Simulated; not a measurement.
# Transmission over the surface Brillouin zone: Ag(111) / three layers of Tc(0001) / Ag(111)

Electrons pass Ag(111) / three layers of Tc(0001) / Ag(111) along the stacking direction (LDA). Each point is one wave vector in the plane, which is kept on the way through; one spin is counted, at 0.01 eV from the Fermi level. The mesh has 28 × 28 points. All parts share one lattice in the plane, so those that would have another are stretched or squeezed there. The atoms stand where they were built, without relaxation.

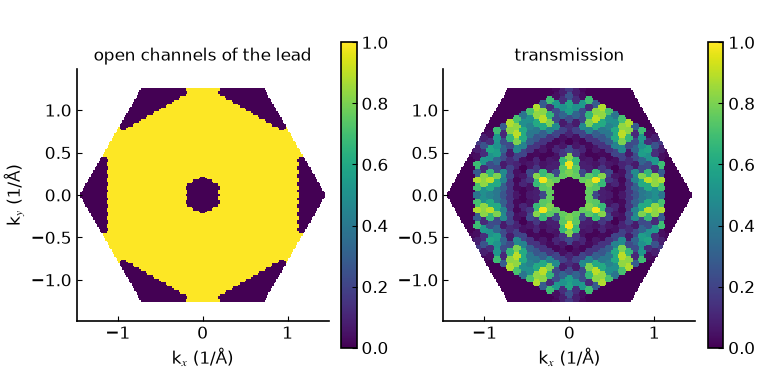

Averaged over the zone the lead offers 0.78 channels a cell and 0.29 passes, 36 %. Over 22 % of the zone the lead has no channel at this energy, so nothing can pass there.

Unless a measurement is named, the values are calculated.

Run time: 2.1 min on 4 threads of Arm Neoverse V2, shared host (SCF and transmission, LDA, Tc3Ag8, 11 atoms, k-mesh 15×15×1, cutoff 500 eV).
